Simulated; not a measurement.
# Cs5Yb: what a guessed cell relaxes into, part 2 of 3

Aim: relax a trial structure of Cs5Yb and see where it ends.

DFT PBE, scalar-relativistic, plane waves, PAW. The steps go on from the part before.

## 3. A loose first relaxation

input.yaml

```yaml
crystal:
  lattice:
    - [0.0, 5.16539158, 5.16539158]
    - [5.16539158, 0.0, 5.16539158]
    - [5.16539158, 5.16539158, 0.0]
  atoms:
    - { symbol: Cs, position: [0.125, 0.625, 0.625] }
    - { symbol: Cs, position: [0.625, 0.625, 0.625] }
    - { symbol: Cs, position: [0.625, 0.125, 0.625] }
    - { symbol: Cs, position: [0.625, 0.625, 0.125] }
    - { symbol: Cs, position: [0.25, 0.25, 0.25] }
    - { symbol: Yb, position: [0.0, 0.0, 0.0] }
basis:
  ecutwfc: 420
kpoints:
  mp_grid: { grid: [4, 4, 4] }
hamiltonian:
  xc: pbe
scf:
  occupations: { method: gaussian, width: 0.1 }
  lower_state_search: "off"
output:
  forces: true
  stress: true
  eigenvalues: true
relax:
  adjacent_minimum: "off"
  f_tol: 0.04
  max_steps: 70
  cell: { stress_tol: 0.4 }
```

Launch:

```console
dft run input.yaml --threads 1 --pin off --max-ram 2560MiB --backend cpu --events-out ev --progress --plain --runs-dir out
```

Log:

```text
Warning: RAYON_NUM_THREADS=1 ignored (pool sized by the plan → 1); use --threads N
Engine: dft, x86_64-unknown-linux-gnu
Pseudopotentials: kind: paw
Pseudopotential: Cs, paw, valence charge 9, recommended cutoff 420 eV (normal), Cs.paw
Pseudopotential: Yb, paw, valence charge 24, recommended cutoff 420 eV (normal), Yb.paw
Functional definition: PBE
  parameter kappa = 0.804
  parameter beta = 0.06672455060314922
  exchange = pbe_x(kappa = kappa, mu = beta*pi^2/3)
  correlation = pbe_c(beta = beta)
Crystal: 6 atoms, lattice volume = 275.638 Å³
Basis set: ecut = 420 eV, 5329 PW (Γ), exchange–correlation on 100×100×100 points (8 copies of the dense FFT grid, shifted against one another)
Bands: 42, of which v1, the nominal top of the filled ones, is band 35 counted from 1 (34 counted from 0)
Symmetry: 24 space group operations
Space group: F-43m (ITA 216), of the structure as read, at distance tolerance 6.5e-5 Å
k-points: 8 of 64 (time reversal used)
Non-local potential: Cs, projectors of the file, l = 0: 3, l = 1: 2, l = 2: 2, l = 3: 2
Non-local potential: Yb, projectors of the file, l = 0: 3, l = 1: 2, l = 2: 2, l = 3: 3
PAW form: soft (Blöchl's): semilocal exchange-correlation on the pseudo side does not see the compensation charge
PAW one-centre angular grid: Cs, 194 points (default); XC on 64 Gauss nodes
PAW one-centre angular grid: Yb, 590 points (default); XC on 64 Gauss nodes
Initial density: superposition of atomic densities (neutral atoms: chi_scale 0, normalization atom), corrected by the library's trained network
Initial wavefunctions: pseudopotential atomic-orbital guess
Functional: x = pbe(κ = 0.804, μ = 0.2195149727645171), c = pbe(β = 0.06672455060314922)
SCF iter   1: F=—  HF=-42144.289603 eV  |F-HF|=—  |Δ(HF+E_count)|=         —  Δρ=6.07e-3  dr2=3.35e-1  ethr=1.77e-3  ⟨swp⟩=11.2  Hψ=1777  notcnv=0
preconditioner: auto → Kerker (q_TF=auto, 2.166 Å⁻¹)  [metal: Δε(μ)=0.020 eV  Ē_g=7.313 eV  σ=0.100 eV  W_gap=0.11  n_scr=58 (ndim 8)  ℏωp=16.0 eV  f_vac=0.000  D(μ)=11.01/eV (n_scr^D=88)]
SCF iter   2: F=—  HF=-42144.342003 eV  |F-HF|=—  |Δ(HF+E_count)|=   5.24e-2  Δρ=4.41e-2  dr2=5.47e0  ethr=4.86e-4  ⟨swp⟩=3.2  Hψ=668  notcnv=0  defer=5  recentre
SCF iter   3: F=—  HF=-42144.285495 eV  |F-HF|=—  |Δ(HF+E_count)|=   5.65e-2  Δρ=4.71e-3  dr2=2.02e-1  ethr=4.86e-4  ⟨swp⟩=2.0  Hψ=449  notcnv=0  defer=6
SCF iter   4: F=—  HF=-42144.262573 eV  |F-HF|=—  |Δ(HF+E_count)|=   2.29e-2  Δρ=3.25e-3  dr2=1.11e-1  ethr=2.92e-4  ⟨swp⟩=1.0  Hψ=400  notcnv=0  defer=1
SCF iter   5: F=—  HF=-42144.245332 eV  |F-HF|=—  |Δ(HF+E_count)|=   1.72e-2  Δρ=1.70e-3  dr2=3.35e-2  ethr=1.62e-4  ⟨swp⟩=1.4  Hψ=335  notcnv=0  defer=1
SCF iter   6: F=—  HF=-42144.240991 eV  |F-HF|=—  |Δ(HF+E_count)|=   4.34e-3  Δρ=1.59e-3  dr2=6.65e-3  ethr=4.86e-5  ⟨swp⟩=2.1  Hψ=497  notcnv=0  defer=1
SCF iter   7: F=—  HF=-42144.240728 eV  |F-HF|=—  |Δ(HF+E_count)|=   2.63e-4  Δρ=1.26e-3  dr2=5.38e-3  ethr=9.63e-6  ⟨swp⟩=1.4  Hψ=403  notcnv=0  defer=5
SCF iter   8: F=—  HF=-42144.240295 eV  |F-HF|=—  |Δ(HF+E_count)|=   4.33e-4  Δρ=6.41e-4  dr2=1.58e-3  ethr=7.79e-6  ⟨swp⟩=1.0  Hψ=329  notcnv=0  defer=5
SCF iter   9: F=—  HF=-42144.240192 eV  |F-HF|=—  |Δ(HF+E_count)|=   1.03e-4  Δρ=4.41e-4  dr2=8.45e-4  ethr=2.29e-6  ⟨swp⟩=1.8  Hψ=377  notcnv=0  defer=5
SCF iter  10: F=—  HF=-42144.240079 eV  |F-HF|=—  |Δ(HF+E_count)|=   1.13e-4  Δρ=8.42e-5  dr2=3.47e-5  ethr=1.23e-6  ⟨swp⟩=1.8  Hψ=412  notcnv=0  defer=5
SCF iter  11: F=—  HF=-42144.239983 eV  |F-HF|=—  |Δ(HF+E_count)|=   9.66e-5  Δρ=3.97e-5  dr2=5.68e-6  ethr=5.04e-8  ⟨swp⟩=2.2  Hψ=587  notcnv=0  defer=5
SCF iter  12: F=—  HF=-42144.239983 eV  |F-HF|=—  |Δ(HF+E_count)|=   1.41e-7  Δρ=3.70e-5  dr2=4.61e-6  ethr=8.23e-9  ⟨swp⟩=2.0  Hψ=456  notcnv=0  defer=5
SCF iter  13: F=—  HF=-42144.239982 eV  |F-HF|=—  |Δ(HF+E_count)|=   5.58e-7  Δρ=3.94e-6  dr2=4.88e-8  ethr=1.45e-10  ⟨swp⟩=12.6  Hψ=2275  notcnv=0
SCF iter  14: F=-42144.239982 eV  HF=-42144.239982 eV  |F-HF|=4.56e-9  |Δ(HF+E_count)|=   4.41e-8  Δρ=8.95e-7  dr2=3.07e-9  ethr=7.07e-11  ⟨swp⟩=6.4  Hψ=1377  notcnv=0
SCF 1 converged in 14 iterations: F = -42144.239982 eV  dr2 = 3.07e-9
relax step   1: F+E_penalty+E_count = -42144.23998219 eV  Δ(F+E_penalty+E_count) = +0.000e0 eV  max|allowed force component| = 1.933e-2 eV/Å  Δτ_max = 0.0000 Å  P = +5.083 GPa  Ω = 275.638 Å³  (14 SCF iters, dr2 threshold 1.00e-7 eV, accepted)
Crystal: 6 atoms, lattice volume = 317.948 Å³
Basis set: ecut = 420 eV, 6183 PW (Γ), exchange–correlation on 100×100×100 points (8 copies of the dense FFT grid, shifted against one another)
Initial density: handed on by an earlier stage of this run
Initial wavefunctions: those handed on with the density
iter 1 solved again at ethr=7.34e-5 eV; its pass at ethr=3.10e-3 eV (dr2=5.07e-2 eV) is discarded
SCF iter   1: F=—  HF=-42145.394988 eV  |F-HF|=—  |Δ(HF+E_count)|=         —  Δρ=2.91e-3  dr2=4.54e-2  ethr=7.34e-5  ⟨swp⟩=3.0  Hψ=2776  notcnv=0
preconditioner: auto → Kerker (q_TF=auto, 2.115 Å⁻¹)  [metal: Δε(μ)=0.020 eV  Ē_g=7.275 eV  σ=0.100 eV  W_gap=0.11  n_scr=58 (ndim 8)  ℏωp=14.9 eV  f_vac=0.000  D(μ)=10.73/eV (n_scr^D=64)]
SCF iter   2: F=—  HF=-42145.384419 eV  |F-HF|=—  |Δ(HF+E_count)|=   1.06e-2  Δρ=1.65e-3  dr2=2.19e-2  ethr=6.58e-5  ⟨swp⟩=2.2  Hψ=446  notcnv=0
SCF iter   3: F=—  HF=-42145.378496 eV  |F-HF|=—  |Δ(HF+E_count)|=   5.92e-3  Δρ=5.93e-4  dr2=2.14e-3  ethr=3.17e-5  ⟨swp⟩=2.6  Hψ=546  notcnv=0
SCF iter   4: F=—  HF=-42145.377940 eV  |F-HF|=—  |Δ(HF+E_count)|=   5.56e-4  Δρ=2.38e-4  dr2=3.87e-4  ethr=3.10e-6  ⟨swp⟩=3.4  Hψ=748  notcnv=0
SCF iter   5: F=—  HF=-42145.377883 eV  |F-HF|=—  |Δ(HF+E_count)|=   5.79e-5  Δρ=5.55e-5  dr2=3.67e-5  ethr=5.62e-7  ⟨swp⟩=2.6  Hψ=610  notcnv=0
SCF iter   6: F=—  HF=-42145.377880 eV  |F-HF|=—  |Δ(HF+E_count)|=   2.32e-6  Δρ=2.18e-5  dr2=6.41e-6  ethr=5.32e-8  ⟨swp⟩=2.9  Hψ=687  notcnv=0
SCF iter   7: F=—  HF=-42145.377879 eV  |F-HF|=—  |Δ(HF+E_count)|=   1.58e-6  Δρ=1.04e-5  dr2=6.46e-7  ethr=9.29e-9  ⟨swp⟩=3.1  Hψ=741  notcnv=0
SCF iter   8: F=-42145.377878 eV  HF=-42145.377878 eV  |F-HF|=6.33e-8  |Δ(HF+E_count)|=   3.60e-7  Δρ=4.17e-6  dr2=1.26e-7  ethr=8.70e-10  ⟨swp⟩=13.4  Hψ=2187  notcnv=0
SCF 2 converged in 8 iterations: F = -42145.377878 eV  dr2 = 1.26e-7
relax step   2: F+E_penalty+E_count = -42145.37787820 eV  Δ(F+E_penalty+E_count) = -1.138e0 eV  max|allowed force component| = 7.766e-3 eV/Å  Δτ_max = 0.0044 Å  P = +3.605 GPa  Ω = 317.948 Å³  energy of the carried Pulay correction = -2.614e-3 eV  (8 SCF iters, dr2 threshold 6.00e-7 eV, accepted)
Crystal: 6 atoms, lattice volume = 364.405 Å³
Basis set: ecut = 420 eV, 7119 PW (Γ), exchange–correlation on 100×100×100 points (8 copies of the dense FFT grid, shifted against one another)
iter 1 solved again at ethr=4.08e-5 eV; its pass at ethr=3.10e-3 eV (dr2=2.82e-2 eV) is discarded
SCF iter   1: F=—  HF=-42146.232905 eV  |F-HF|=—  |Δ(HF+E_count)|=         —  Δρ=1.86e-3  dr2=2.87e-2  ethr=4.08e-5  ⟨swp⟩=3.0  Hψ=2683  notcnv=0
preconditioner: auto → Kerker (q_TF=auto, 2.067 Å⁻¹)  [metal: Δε(μ)=0.078 eV  Ē_g=7.294 eV  σ=0.100 eV  W_gap=0.37  n_scr=58 (ndim 8)  ℏωp=13.9 eV  f_vac=0.000  D(μ)=11.78/eV (n_scr^D=88)]
SCF iter   2: F=—  HF=-42146.226583 eV  |F-HF|=—  |Δ(HF+E_count)|=   6.32e-3  Δρ=1.25e-3  dr2=1.69e-2  ethr=4.08e-5  ⟨swp⟩=2.0  Hψ=393  notcnv=0
SCF iter   3: F=—  HF=-42146.223046 eV  |F-HF|=—  |Δ(HF+E_count)|=   3.54e-3  Δρ=6.51e-4  dr2=1.58e-3  ethr=2.44e-5  ⟨swp⟩=2.1  Hψ=588  notcnv=0
SCF iter   4: F=—  HF=-42146.222788 eV  |F-HF|=—  |Δ(HF+E_count)|=   2.58e-4  Δρ=3.09e-4  dr2=3.69e-4  ethr=2.28e-6  ⟨swp⟩=3.0  Hψ=674  notcnv=0
SCF iter   5: F=—  HF=-42146.222757 eV  |F-HF|=—  |Δ(HF+E_count)|=   3.02e-5  Δρ=1.40e-4  dr2=1.32e-4  ethr=5.35e-7  ⟨swp⟩=3.0  Hψ=686  notcnv=0
SCF iter   6: F=—  HF=-42146.222721 eV  |F-HF|=—  |Δ(HF+E_count)|=   3.62e-5  Δρ=2.66e-5  dr2=9.89e-6  ethr=1.92e-7  ⟨swp⟩=3.5  Hψ=857  notcnv=0
SCF iter   7: F=—  HF=-42146.222720 eV  |F-HF|=—  |Δ(HF+E_count)|=   1.31e-6  Δρ=1.16e-5  dr2=1.12e-6  ethr=1.43e-8  ⟨swp⟩=3.4  Hψ=717  notcnv=0
SCF iter   8: F=-42146.222720 eV  HF=-42146.222720 eV  |F-HF|=1.24e-7  |Δ(HF+E_count)|=   1.66e-7  Δρ=5.73e-6  dr2=2.38e-7  ethr=8.70e-10  ⟨swp⟩=13.9  Hψ=2398  notcnv=0
SCF 3 converged in 8 iterations: F = -42146.222720 eV  dr2 = 2.38e-7
relax step   3: F+E_penalty+E_count = -42146.22271957 eV  Δ(F+E_penalty+E_count) = -8.448e-1 eV  max|allowed force component| = 1.873e-2 eV/Å  Δτ_max = 0.0000 Å  P = +2.314 GPa  Ω = 364.405 Å³  energy of the carried Pulay correction = -5.091e-3 eV  (8 SCF iters, dr2 threshold 6.00e-7 eV, accepted)
[... from here on, the SCF cycles and remarks between the steps are left out ...]
relax step   4: F+E_penalty+E_count = -42146.78803051 eV  Δ(F+E_penalty+E_count) = -5.653e-1 eV  max|allowed force component| = 3.077e-2 eV/Å  Δτ_max = 0.0321 Å  P = +1.318 GPa  Ω = 415.263 Å³  energy of the carried Pulay correction = -7.428e-3 eV  (8 SCF iters, dr2 threshold 6.00e-7 eV, accepted)
relax step   5: F+E_penalty+E_count = -42147.07437585 eV  Δ(F+E_penalty+E_count) = -2.863e-1 eV  max|allowed force component| = 6.266e-2 eV/Å  Δτ_max = 0.0498 Å  P = +0.395 GPa  Ω = 470.526 Å³  energy of the carried Pulay correction = -9.618e-3 eV  (7 SCF iters, dr2 threshold 6.00e-7 eV, accepted)
relax step   6: F+E_penalty+E_count = -42147.07682725 eV  Δ(F+E_penalty+E_count) = -2.451e-3 eV  max|allowed force component| = 9.133e-2 eV/Å  Δτ_max = 0.0868 Å  P = -0.280 GPa  Ω = 507.225 Å³  energy of the carried Pulay correction = -1.091e-2 eV  (8 SCF iters, dr2 threshold 2.45e-7 eV, accepted)
relax step   7: F+E_penalty+E_count = -42147.11023255 eV  Δ(F+E_penalty+E_count) = -3.341e-2 eV  max|allowed force component| = 4.855e-4 eV/Å  Δτ_max = 0.0520 Å  P = +0.008 GPa  Ω = 492.195 Å³  energy of the carried Pulay correction = -1.039e-2 eV  (7 SCF iters, dr2 threshold 5.21e-7 eV, accepted)
relax step   8: F+E_penalty+E_count = -42147.27999814 eV  Δ(F+E_penalty+E_count) = -1.698e-1 eV  max|allowed force component| = 3.201e-4 eV/Å  Δτ_max = 0.0000 Å  P = +0.605 GPa  Ω = 492.195 Å³  stress off target by 6.05e-1 GPa  SCF on the basis re-selected at this cell (its energy is not comparable with the rows above)  (16 SCF iters)
relax step   9: F+E_penalty+E_count = -42147.38338792 eV  Δ(F+E_penalty+E_count) = -1.034e-1 eV  max|allowed force component| = 1.415e-2 eV/Å  Δτ_max = 0.0083 Å  P = +0.377 GPa  Ω = 526.991 Å³  energy of the carried Pulay correction = -1.693e-3 eV  (7 SCF iters, dr2 threshold 6.00e-7 eV, accepted)
relax step  10: F+E_penalty+E_count = -42147.46848340 eV  Δ(F+E_penalty+E_count) = -8.510e-2 eV  max|allowed force component| = 2.420e-3 eV/Å  Δτ_max = 0.0096 Å  P = +0.082 GPa  Ω = 591.561 Å³  energy of the carried Pulay correction = -5.015e-3 eV  (11 SCF iters, accepted)
Basis set: ecut = 420 eV, 11575 PW (Γ), exchange–correlation on 128×128×128 points (8 copies of the dense FFT grid, shifted against one another)
iter 1 solved again at ethr=1.35e-5 eV; its pass at ethr=3.10e-3 eV (dr2=9.28e-3 eV) is discarded
SCF iter   1: F=—  HF=-42147.474307 eV  |F-HF|=—  |Δ(HF+E_count)|=         —  Δρ=1.17e-4  dr2=1.26e-5  ethr=1.35e-5  ⟨swp⟩=4.1  Hψ=2549  notcnv=0
eigensolver tolerance schedule: the retry pair's looser diagonalisation over-reported the residual by 737.13 of it (diagonalisation noise at an unbounded share of the residual, at the tolerance the schedule requests for it); recorded, not acted on — ethr = c·dr2/N_el stays at c = 1.0e-1
preconditioner: auto → Kerker (q_TF=auto, 1.907 Å⁻¹)  [metal: Δε(μ)=0.027 eV  Ē_g=1.335 eV  σ=0.100 eV  W_gap=0.15  n_scr=64 (ndim 8)  ℏωp=7.0 eV  f_vac=0.000  D(μ)=12.33/eV (n_scr^D=64)]
SCF iter   2: F=—  HF=-42147.474352 eV  |F-HF|=—  |Δ(HF+E_count)|=   4.50e-5  Δρ=1.76e-4  dr2=1.40e-4  ethr=1.82e-8  ⟨swp⟩=3.9  Hψ=902  notcnv=0
SCF iter   3: F=—  HF=-42147.474313 eV  |F-HF|=—  |Δ(HF+E_count)|=   3.82e-5  Δρ=5.04e-5  dr2=4.38e-6  ethr=1.82e-8  ⟨swp⟩=3.0  Hψ=670  notcnv=0
SCF iter   4: F=—  HF=-42147.474451 eV  |F-HF|=—  |Δ(HF+E_count)|=   1.38e-4  Δρ=1.17e-5  dr2=3.93e-7  ethr=6.35e-9  ⟨swp⟩=2.0  Hψ=611  notcnv=0
SCF iter   5: F=—  HF=-42147.474451 eV  |F-HF|=—  |Δ(HF+E_count)|=   2.22e-7  Δρ=3.88e-6  dr2=6.28e-8  ethr=5.69e-10  ⟨swp⟩=2.1  Hψ=625  notcnv=0
SCF iter   6: F=—  HF=-42147.474451 eV  |F-HF|=—  |Δ(HF+E_count)|=   6.94e-9  Δρ=6.77e-7  dr2=4.88e-9  ethr=9.11e-11  ⟨swp⟩=2.1  Hψ=616  notcnv=0
SCF iter   7: F=-42147.474451 eV  HF=-42147.474451 eV  |F-HF|=4.51e-10  |Δ(HF+E_count)|=  6.55e-11  Δρ=1.59e-7  dr2=9.75e-10  ethr=5.57e-12  ⟨swp⟩=9.5  Hψ=1641  notcnv=0
SCF 11 converged in 7 iterations: F = -42147.474451 eV  dr2 = 9.75e-10
relax step  11: F+E_penalty+E_count = -42147.47445066 eV  Δ(F+E_penalty+E_count) = -5.967e-3 eV  max|allowed force component| = 2.425e-3 eV/Å  Δτ_max = 0.0000 Å  P = +0.085 GPa  Ω = 591.561 Å³  stress off target by 8.52e-2 GPa  SCF on the basis re-selected at this cell (its energy is not comparable with the rows above)  (7 SCF iters)
basis re-selected at this cell: Δ(F+E_penalty+E_count) = -5.967e-3 eV, ΔP = +0.003 GPa vs the last step (what re-selecting the basis moved, of the pressure what is left beyond the Pulay correction that the steps carried, after the strain that the cell walked since its last selection, with what the two solves' SCF thresholds leave and, on support functions, any second-order correction that the steps lacked; it is no measure of the basis error at this ecutwfc). The dense FFT grid was sized anew with the basis: this SCF ran on 64×64×64 points, the steps before it on 60×60×60, so part of this shift can come from that change (see relax.cell in the input reference). This SCF's stress stands 8.52e-2 GPa from its target on what of the cell is left free (relax.cell.stress_tol is 4.00e-1 GPa) and its largest allowed force component is 2.43e-3 eV/Å (relax.f_tol is 4.00e-2 eV/Å): within both
SCF converged after 7 iterations
Free energy (F): -42147.474451 eV
Harris-Foulkes:  -42147.474451 eV  (|F-HF|=4.51e-10)
Internal energy: -42147.412799 eV  (E = F + TS)
E sigma→0 (E₀):  -42147.443625 eV
Entropy (-TS):   -0.061652 eV (-10.275 meV/atom)
Fermi energy:    2.938918 eV
--- Per-component energies (eV) ---
  E_band       = -623.086819
  E_kinetic    = 1047.690575
  E_local      = -10838.378858  (includes V_loc(G=0)·N_el)
  E_nonlocal   = 722.650765
  E_hartree    = 4635.170947
  E_xc         = -1022.355204
  E_vxc        = -819.048054  (∫ρ·V_xc dr)
  E_paw        = -32699.593771  (= ΣΔE_a)
  E_vpaw       = -6.342633  (= ΣTr[D̂ρ^β])
  E_aug_tail   = -0.000004  (compensation charges beyond the density's cutoff)
  E_ewald      = -3992.597248
  E_smearing   = -0.061652  (= −TS)
  E_closure    = -0.000000  (closes the sum)
  Σ components = -42147.474451   (vs F -42147.474451, Δ=0.00e0)
--- Forces (eV/Å), atoms counted from 1 ---
  atom   1  Cs    -0.00242519     0.00242519     0.00242519
  atom   2  Cs    -0.00242519    -0.00242519    -0.00242519
  atom   3  Cs     0.00242519    -0.00242519     0.00242519
  atom   4  Cs     0.00242519     0.00242519    -0.00242519
  atom   5  Cs    -0.00000000     0.00000000     0.00000000
  atom   6  Yb    -0.00000000    -0.00000000    -0.00000000
  max |Σ_I F_I| component: 4.19e-18 eV/Å
--- Stress (GPa, compression-positive) ---
        0.085240       0.000000      -0.000000
        0.000000       0.085240      -0.000000
       -0.000000       0.000000       0.085240
  P = ⅓ Tr σ = 0.0852 GPa (0.852 kbar)
--- Band table (eV; the first three rows and the last of 8) ---
  k-point 0: bands = ["-49.3718", "-21.8851", "-21.8851", "-21.8851", "-20.9690", "-20.9394", "-20.9394", "-20.9394", "-20.7662", "-8.1018", "-7.8897", "-7.8897", "-7.8897", "-7.8206", "-7.8206", "-7.6662", "-7.6662", "-7.6662", "-7.6306", "-7.6306", "-7.6306", "-7.5683", "-7.5683", "-7.5683", "0.6301", "2.3578", "2.4248", "2.4248", "2.4248", "2.4261", "2.4261", "2.4261", "2.4265", "3.0972", "3.0972", "3.0972", "3.4087", "3.4087", "3.4087", "3.5697", "3.8966", "3.8966"]
  k-point 1: bands = ["-49.3718", "-21.8851", "-21.8851", "-21.8851", "-20.9660", "-20.9425", "-20.9394", "-20.9394", "-20.7662", "-8.0648", "-7.8762", "-7.8736", "-7.8736", "-7.8102", "-7.8102", "-7.6910", "-7.6910", "-7.6855", "-7.6662", "-7.6343", "-7.6343", "-7.5723", "-7.5684", "-7.5684", "0.7999", "2.1362", "2.4249", "2.4251", "2.4251", "2.4255", "2.4258", "2.4258", "2.4260", "2.8813", "3.1343", "3.1343", "3.2899", "3.3946", "3.3946", "3.9530", "3.9530", "3.9983"]
  k-point 2: bands = ["-49.3718", "-21.8851", "-21.8851", "-21.8851", "-20.9617", "-20.9468", "-20.9394", "-20.9394", "-20.7662", "-8.0225", "-7.8609", "-7.8609", "-7.8138", "-7.7961", "-7.7664", "-7.7664", "-7.7486", "-7.7486", "-7.6662", "-7.6350", "-7.6350", "-7.5746", "-7.5686", "-7.5686", "1.0586", "1.8044", "2.4252", "2.4252", "2.4252", "2.4256", "2.4256", "2.4258", "2.4260", "2.7170", "3.1384", "3.1384", "3.4466", "3.4466", "3.6082", "3.8441", "4.0559", "4.0559"]
  k-point 7: bands = ["-49.3718", "-21.8851", "-21.8851", "-21.8851", "-20.9554", "-20.9531", "-20.9395", "-20.9394", "-20.7662", "-7.9378", "-7.9221", "-7.8322", "-7.8255", "-7.7780", "-7.7737", "-7.7686", "-7.7640", "-7.7004", "-7.6999", "-7.6638", "-7.6638", "-7.5721", "-7.5696", "-7.5691", "1.1708", "2.2543", "2.3258", "2.3813", "2.4251", "2.4253", "2.4256", "2.4257", "2.4259", "2.4260", "2.4280", "3.4470", "3.5181", "3.5210", "3.7189", "3.9727", "4.0782", "4.1294"]
--- Relaxed structure (9 steps of the walk, 9 accepted, 2 SCFs on fresh bases) ---
  F+E_penalty+E_count = -42147.47445066 eV   max|allowed force component| = 2.425e-3 eV/Å   (the final SCF, on the basis selected at the relaxed cell)
  cell:  # Å, volume = 591.5613 Å³
    - [-1.3169860481487883e-33, 6.662797039017247, 6.662797039017247]
    - [6.662797039017247, 8.400121466794541e-33, 6.662797039017247]
    - [6.662797039017247, 6.662797039017247, 5.917720974232575e-33]
  atoms:
    - { symbol: Cs, position: [0.12264831300890744, 0.6257838956636974, 0.6257838956636974] }
    - { symbol: Cs, position: [0.6257838956636974, 0.6257838956636974, 0.6257838956636974] }
    - { symbol: Cs, position: [0.6257838956636974, 0.12264831300890744, 0.6257838956636974] }
    - { symbol: Cs, position: [0.6257838956636974, 0.6257838956636974, 0.12264831300890744] }
    - { symbol: Cs, position: [0.25, 0.25, 0.25] }
    - { symbol: Yb, position: [1.1473980290216998e-18, -1.5393841239718376e-19, -1.4971996695492699e-18] }
```

It took 76 s on 1 thread of AMD EPYC 9R45 (Zen 5), shared host; peak memory 0.77 GiB.

Step by step:

```csv
step,energy from step 1 (eV/cell),largest force component (eV/Å),pressure (GPa),volume (Å³)
1,0.0000,0.0193,5.08,275.64
2,-1.1379,0.0078,3.60,317.95
3,-1.9827,0.0187,2.31,364.40
4,-2.5480,0.0308,1.32,415.26
5,-2.8344,0.0627,0.40,470.53
6,-2.8368,0.0913,-0.28,507.23
7,-2.8703,0.0005,0.01,492.19
8,-3.0400,0.0003,0.61,492.19
9,-3.1434,0.0142,0.38,526.99
10,-3.2285,0.0024,0.08,591.56
11,-3.2345,0.0024,0.09,591.56
```

Step 1 is the start. Steps 8, 11 each repeat the geometry before them on a plane-wave basis chosen anew, so the energy can jump there without any move.

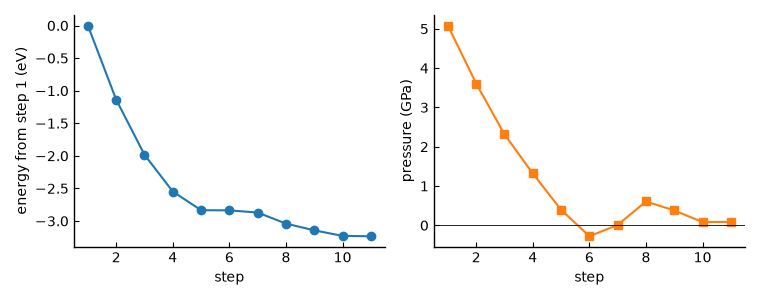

Energy and pressure along the relaxation.

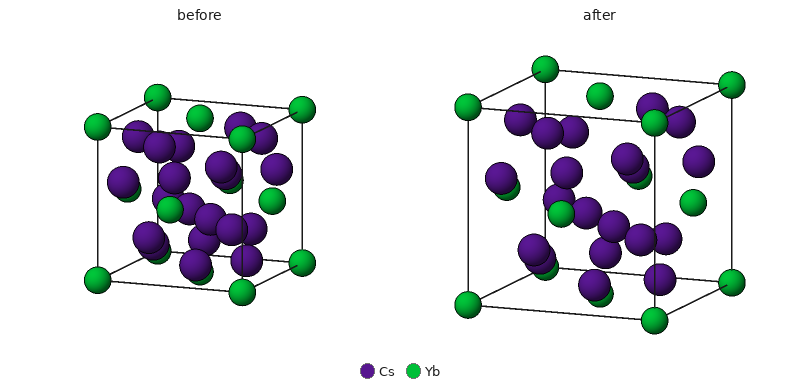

The structure before (left) and after (right) the relaxation, drawn at the same scale.

Lengths and angles in the start's conventional setting:

|  | before | after | change |
| --- | --- | --- | --- |
| a (Å) | 10.331 | 13.326 | +29.0 % |
| b (Å) | 10.331 | 13.326 | +29.0 % |
| c (Å) | 10.331 | 13.326 | +29.0 % |
| volume (Å³/atom) | 45.94 | 98.59 | +114.6 % |
| shortest distance (Å) | 3.652 | 4.682 | +28.2 % |
| space group (0.01 Å) | F-43m | F-43m | same |

The run keeps the 24 symmetry operations of the start, so it could not have lowered the symmetry.

(Part 2 of 3 ends here.)
